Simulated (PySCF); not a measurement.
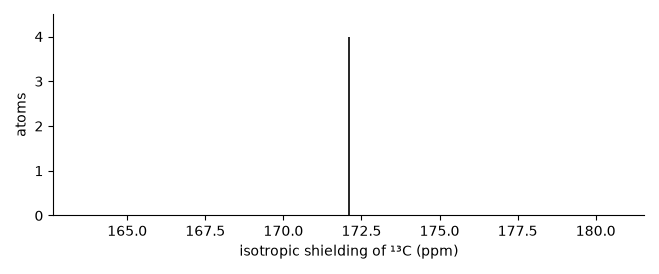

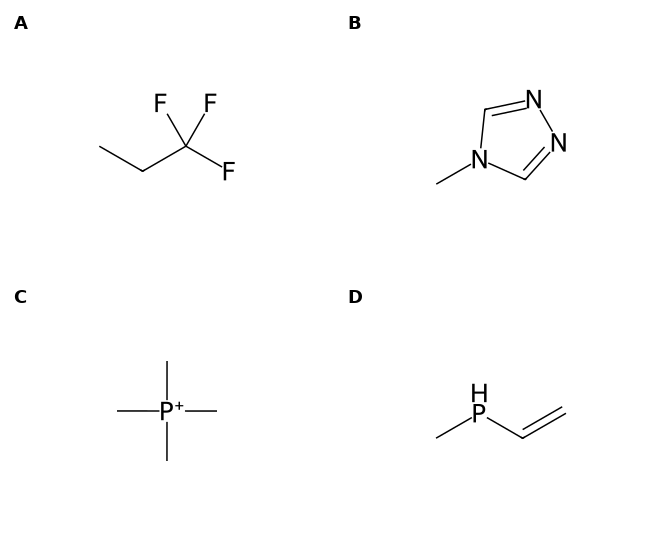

The sticks are computed shieldings of one of the molecules, for one fixed geometry (PBE0-D3(BJ)/def2-SVP) with near-equal lines merged to their mean. Low shielding means a high chemical shift. Method: GIAO B97-2/pcSseg-2 NMR shielding, non-relativistic, gas phase (PySCF 2.14.0).

### Match the spectrum to a structure.

C, `C[P+](C)(C)C`. Its 4 C atoms give lines at 172.1 (4 atoms) ppm.

Cost: 4 timed runs behind this (B97-2/pcSseg-2 NMR shielding; inputs of 11 to 17 atoms) took 15 to 46 s of wall time each, on one thread of Arm Neoverse V1 or Arm Neoverse V2. The hosts were shared with other jobs.
